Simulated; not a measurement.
Molecular dynamics of C₄HIrO₄ (part 2 of 2)

The same run, continued: C₄HIrO₄ (IrH(CO)4); RKS PBE-d3bjatm/def2-SVP. The geometry comes from this level: PBE-D4/def2-SVP.

Geometry of the input (Å):
```
Ir -0.0007  0.0004  0.1381
H  -0.0079  0.0042  1.7804
C  0.0069  -0.0021  -1.8425
O  0.0110  -0.0025  -2.9955
C  1.9300  -0.0188  0.3896
O  3.0669  -0.0305  0.6058
C  -0.9516  1.6829  0.3732
O  -1.5119  2.6743  0.5794
C  -0.9823  -1.6638  0.3804
O  -1.5603  -2.6440  0.5910
```

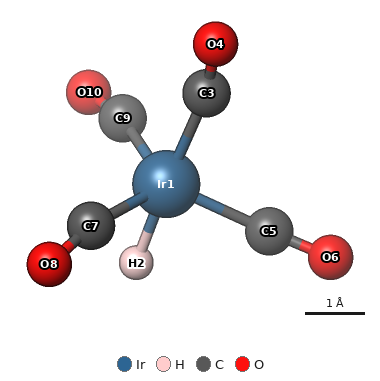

**Figure 1.** The geometry at step 13 of the log (ball-and-stick view, seen at a tilt; atoms are numbered from 1 in the order of the input).

Trajectory as extended XYZ, continued
```
10
Properties=species:S:1:pos:R:3:forces:R:3 step=5 time_fs=5.0 energy=-15173.66266 temperature=799.7
Ir    0.0015    0.0097    0.1328    0.5014  -0.8984   0.6969
H     0.0332    0.0207    1.7797   -0.2417   0.1701   0.1007
C     0.0671   -0.0967   -1.8044   -0.4980   0.9603  -0.6335
O     0.0009   -0.0168   -2.9526    0.2365  -0.3850  -0.2239
C     1.9302   -0.0652    0.4265    1.3742   0.7477  -0.0562
O     3.0923   -0.0111    0.5710   -1.5301  -0.3489  -0.0597
C    -1.0069    1.6805    0.3669    1.5395  -2.1071  -0.4729
O    -1.5230    2.6618    0.6247   -1.1386   1.8113   0.4062
C    -0.9704   -1.6709    0.3312   -1.8306  -2.0678   0.9315
O    -1.6063   -2.6369    0.5877    1.5875   2.1179  -0.6892
10
Properties=species:S:1:pos:R:3:forces:R:3 step=6 time_fs=6.0 energy=-15173.63988 temperature=776.9
Ir    0.0020    0.0115    0.1317    0.5681  -1.0719   0.8927
H     0.0362    0.0277    1.7826   -0.2760   0.1910   0.0639
C     0.0782   -0.1139   -1.7978   -0.5772   1.1120  -0.7682
O    -0.0008   -0.0202   -2.9444    0.2773  -0.4505  -0.2449
C     1.9332   -0.0731    0.4339    1.1919   0.8280  -0.1367
O     3.0949   -0.0077    0.5639   -1.4114  -0.3866  -0.0044
C    -1.0145    1.6750    0.3645    1.2671  -1.4553  -0.3045
O    -1.5272    2.6626    0.6346   -0.8095   1.1399   0.2284
C    -0.9719   -1.6769    0.3232   -1.6300  -1.6877   0.9070
O    -1.6130   -2.6319    0.5859    1.3997   1.7812  -0.6335
10
Properties=species:S:1:pos:R:3:forces:R:3 step=7 time_fs=7.0 energy=-15173.61674 temperature=753.6
Ir    0.0025    0.0132    0.1308    0.6209  -1.2323   1.0938
H     0.0365    0.0365    1.7861   -0.3034   0.2053   0.0143
C     0.0889   -0.1302   -1.7918   -0.6438   1.2423  -0.8527
O    -0.0024   -0.0239   -2.9364    0.3118  -0.5067  -0.3013
C     1.9371   -0.0803    0.4412    0.8474   0.8744  -0.2297
O     3.0968   -0.0045    0.5567   -1.1401  -0.4029   0.0623
C    -1.0211    1.6683    0.3618    0.8933  -0.5967  -0.0680
O    -1.5320    2.6641    0.6445   -0.3866   0.2729  -0.0179
C    -0.9748   -1.6844    0.3159   -1.2262  -1.0556   0.7979
O    -1.6188   -2.6259    0.5838    1.0266   1.1994  -0.4986
10
Properties=species:S:1:pos:R:3:forces:R:3 step=8 time_fs=8.0 energy=-15173.57914 temperature=716.8
Ir    0.0031    0.0148    0.1299    0.6604  -1.3737   1.2913
H     0.0340    0.0474    1.7897   -0.3234   0.2128  -0.0413
C     0.0990   -0.1455   -1.7865   -0.6961   1.3494  -0.8750
O    -0.0037   -0.0278   -2.9285    0.3378  -0.5512  -0.4037
C     1.9417   -0.0869    0.4483    0.3760   0.8903  -0.3267
O     3.0979   -0.0016    0.5497   -0.7469  -0.3985   0.1323
C    -1.0269    1.6611    0.3591    0.5029   0.3055   0.1937
O    -1.5370    2.6658    0.6545    0.0472  -0.6303  -0.2911
C    -0.9786   -1.6927    0.3093   -0.6483  -0.2181   0.6114
O    -1.6240   -2.6191    0.5813    0.4903   0.4139  -0.2908
10
Properties=species:S:1:pos:R:3:forces:R:3 step=9 time_fs=9.0 energy=-15173.51982 temperature=659.7
Ir    0.0037    0.0164    0.1291    0.6869  -1.4912   1.4769
H     0.0283    0.0602    1.7930   -0.3360   0.2138  -0.0957
C     0.1086   -0.1597   -1.7819   -0.7326   1.4331  -0.8333
O    -0.0048   -0.0321   -2.9209    0.3536  -0.5827  -0.5542
C     1.9466   -0.0927    0.4551   -0.1673   0.8832  -0.4187
O     3.0986    0.0011    0.5427   -0.2817  -0.3775   0.1976
C    -1.0324    1.6542    0.3566    0.1627   1.1158   0.4399
O    -1.5419    2.6672    0.6642    0.4273  -1.4387  -0.5513
C    -0.9829   -1.7011    0.3032    0.0432   0.7383   0.3687
O    -1.6289   -2.6121    0.5787   -0.1559  -0.4940  -0.0299
10
Properties=species:S:1:pos:R:3:forces:R:3 step=11 time_fs=11.0 energy=-15173.36347 temperature=510.6
Ir    0.0049    0.0194    0.1276    0.6965  -1.6438   1.7879
H     0.0072    0.0920    1.7963   -0.3397   0.1981  -0.1758
C     0.1260   -0.1846   -1.7747   -0.7587   1.5366  -0.6020
O    -0.0065   -0.0418   -2.9068    0.3535  -0.6081  -0.9639
C     1.9556   -0.1022    0.4677   -1.1688   0.8458  -0.5581
O     3.0998    0.0059    0.5291    0.5858  -0.3183   0.2901
C    -1.0431    1.6435    0.3527   -0.2196   2.1413   0.7737
O    -1.5509    2.6668    0.6826    0.8872  -2.4691  -0.9227
C    -0.9909   -1.7155    0.2917    1.3341   2.4304  -0.1083
O    -1.6393   -2.5996    0.5736   -1.3704  -2.1128   0.4789
10
Properties=species:S:1:pos:R:3:forces:R:3 step=12 time_fs=12.0 energy=-15173.30052 temperature=450.6
Ir    0.0056    0.0207    0.1270    0.6768  -1.6792   1.9060
H    -0.0082    0.1108    1.7956   -0.3316   0.1825  -0.1928
C     0.1338   -0.1953   -1.7718   -0.7514   1.5628  -0.4544
O    -0.0070   -0.0471   -2.9006    0.3407  -0.6067  -1.1868
C     1.9589   -0.1059    0.4733   -1.4701   0.8416  -0.5979
O     3.1008    0.0079    0.5225    0.8399  -0.3011   0.3124
C    -1.0487    1.6406    0.3517   -0.2332   2.2877   0.8297
O    -1.5546    2.6645    0.6911    0.9418  -2.6280  -1.0019
C    -0.9936   -1.7201    0.2859    1.6673   2.8304  -0.2266
O    -1.6456   -2.5950    0.5714   -1.6802  -2.4902   0.6125
10
Properties=species:S:1:pos:R:3:forces:R:3 step=13 time_fs=13.0 energy=-15173.26687 temperature=417.9
Ir    0.0064    0.0220    0.1265    0.6403  -1.6905   1.9968
H    -0.0267    0.1314    1.7931   -0.3177   0.1626  -0.1921
C     0.1410   -0.2046   -1.7693   -0.7343   1.5773  -0.3195
O    -0.0073   -0.0529   -2.8950    0.3233  -0.6007  -1.3908
C     1.9610   -0.1090    0.4785   -1.5633   0.8607  -0.6192
O     3.1023    0.0098    0.5161    0.9021  -0.3040   0.3213
C    -1.0544    1.6396    0.3513   -0.1270   2.1804   0.8015
O    -1.5577    2.6607    0.6989    0.8780  -2.5404  -0.9991
C    -0.9949   -1.7224    0.2799    1.6621   2.7855  -0.2048
O    -1.6529   -2.5919    0.5696   -1.6635  -2.4308   0.6059
10
Properties=species:S:1:pos:R:3:forces:R:3 step=14 time_fs=14.0 energy=-15173.26109 temperature=411.4
Ir    0.0071    0.0232    0.1261    0.5886  -1.6813   2.0606
H    -0.0484    0.1535    1.7887   -0.2985   0.1388  -0.1743
C     0.1476   -0.2127   -1.7671   -0.7113   1.5837  -0.2203
O    -0.0074   -0.0590   -2.8903    0.3050  -0.5939  -1.5534
C     1.9618   -0.1114    0.4832   -1.4375   0.9063  -0.6267
O     3.1043    0.0115    0.5100    0.7615  -0.3307   0.3222
C    -1.0603    1.6403    0.3516    0.0926   1.8281   0.6867
O    -1.5604    2.6553    0.7061    0.7004  -2.2136  -0.9110
C    -0.9948   -1.7224    0.2737    1.3191   2.3170  -0.0406
O    -1.6613   -2.5903    0.5682   -1.3199  -1.9545   0.4569
10
Properties=species:S:1:pos:R:3:forces:R:3 step=15 time_fs=15.0 energy=-15173.26867 temperature=417.6
Ir    0.0079    0.0243    0.1258    0.5246  -1.6547   2.0982
H    -0.0728    0.1769    1.7827   -0.2744   0.1112  -0.1425
C     0.1536   -0.2196   -1.7650   -0.6859   1.5845  -0.1732
O    -0.0073   -0.0654   -2.8866    0.2895  -0.5893  -1.6568
C     1.9615   -0.1130    0.4873   -1.1237   0.9744  -0.6262
O     3.1068    0.0130    0.5040    0.4474  -0.3785   0.3209
C    -1.0661    1.6424    0.3524    0.4128   1.2541   0.4876
O    -1.5626    2.6485    0.7127    0.4189  -1.6672  -0.7389
C    -0.9937   -1.7206    0.2675    0.7243   1.5507   0.2295
O    -1.6704   -2.5898    0.5670   -0.7333  -1.1852   0.2013
10
Properties=species:S:1:pos:R:3:forces:R:3 step=16 time_fs=16.0 energy=-15173.27129 temperature=419.4
Ir    0.0087    0.0253    0.1256    0.4516  -1.6143   2.1115
H    -0.0999    0.2014    1.7752   -0.2453   0.0795  -0.1015
C     0.1591   -0.2251   -1.7631   -0.6612   1.5807  -0.1846
O    -0.0070   -0.0723   -2.8838    0.2795  -0.5881  -1.6917
C     1.9603   -0.1138    0.4910   -0.6854   1.0544  -0.6224
O     3.1096    0.0143    0.4982    0.0202  -0.4393   0.3219
C    -1.0715    1.6456    0.3536    0.8108   0.5041   0.2153
O    -1.5645    2.6408    0.7190    0.0526  -0.9429  -0.4928
C    -0.9921   -1.7176    0.2615    0.0105   0.6616   0.5478
O    -1.6799   -2.5901    0.5659   -0.0332  -0.2957  -0.1035
10
Properties=species:S:1:pos:R:3:forces:R:3 step=17 time_fs=17.0 energy=-15173.25760 temperature=406.3
Ir    0.0096    0.0262    0.1256    0.3718  -1.5629   2.1029
H    -0.1294    0.2266    1.7669   -0.2110   0.0435  -0.0575
C     0.1640   -0.2294   -1.7613   -0.6389   1.5713  -0.2509
O    -0.0066   -0.0794   -2.8821    0.2762  -0.5901  -1.6577
C     1.9585   -0.1138    0.4942   -0.2007   1.1324  -0.6179
O     3.1124    0.0153    0.4926   -0.4452  -0.5021   0.3274
C    -1.0763    1.6491    0.3550    1.2485  -0.3423  -0.1053
O    -1.5665    2.6325    0.7249   -0.3634  -0.1158  -0.1968
C    -0.9904   -1.7140    0.2559   -0.6909  -0.1884   0.8572
O    -1.6895   -2.5905    0.5648    0.6536   0.5544  -0.4013
10
Properties=species:S:1:pos:R:3:forces:R:3 step=18 time_fs=18.0 energy=-15173.22883 temperature=379.2
Ir    0.0104    0.0271    0.1256    0.2859  -1.5034   2.0751
H    -0.1609    0.2523    1.7579   -0.1706   0.0025  -0.0173
C     0.1685   -0.2324   -1.7597   -0.6194   1.5542  -0.3589
O    -0.0060   -0.0870   -2.8814    0.2794  -0.5933  -1.5635
C     1.9566   -0.1129    0.4968    0.2546   1.1940  -0.6135
O     3.1149    0.0160    0.4872   -0.8768  -0.5554   0.3371
C    -1.0801    1.6524    0.3563    1.6691  -1.1668  -0.4315
O    -1.5686    2.6241    0.7307   -0.7746   0.6996   0.1075
C    -0.9892   -1.7106    0.2510   -1.2797  -0.8845   1.1152
O    -1.6987   -2.5907    0.5634    1.2320   1.2531  -0.6503
10
Properties=species:S:1:pos:R:3:forces:R:3 step=19 time_fs=19.0 energy=-15173.19730 temperature=349.8
Ir    0.0113    0.0278    0.1257    0.1932  -1.4382   2.0303
H    -0.1940    0.2780    1.7488   -0.1234  -0.0438   0.0133
C     0.1724   -0.2342   -1.7585   -0.6020   1.5265  -0.4898
O    -0.0052   -0.0949   -2.8816    0.2877  -0.5947  -1.4243
C     1.9548   -0.1111    0.4990    0.6189   1.2272  -0.6080
O     3.1169    0.0164    0.4820   -1.2160  -0.5900   0.3492
C    -1.0826    1.6548    0.3572    2.0015  -1.8244  -0.7053
O    -1.5712    2.6161    0.7365   -1.1110   1.3610   0.3634
C    -0.9891   -1.7078    0.2470   -1.6934  -1.3624   1.2968
O    -1.7071   -2.5900    0.5617    1.6445   1.7387  -0.8257
10
Properties=species:S:1:pos:R:3:forces:R:3 step=20 time_fs=20.0 energy=-15173.17927 temperature=333.0
Ir    0.0122    0.0285    0.1259    0.0934  -1.3693   1.9695
H    -0.2283    0.3033    1.7398   -0.0690  -0.0951   0.0308
C     0.1759   -0.2348   -1.7576   -0.5850   1.4853  -0.6218
O    -0.0043   -0.1031   -2.8826    0.2987  -0.5913  -1.2591
C     1.9536   -0.1082    0.5007    0.8494   1.2242  -0.5998
O     3.1181    0.0164    0.4771   -1.4225  -0.5998   0.3610
C    -1.0834    1.6557    0.3576    2.1751  -2.1782  -0.8663
O    -1.5745    2.6090    0.7426   -1.3027   1.7331   0.5117
C    -0.9904   -1.7062    0.2441   -1.8992  -1.5939   1.3904
O    -1.7146   -2.5883    0.5594    1.8620   1.9849  -0.9163
```

Run time: the run behind this (10 atoms in its input) took 55 s (wall time) on 4 threads of Intel Xeon Platinum 8259CL. The command was `dft run in.yaml --threads 4 --pin off --events-out ev --progress --plain --max-ram 8704MiB`. The host was shared with other jobs. The program was a development build.
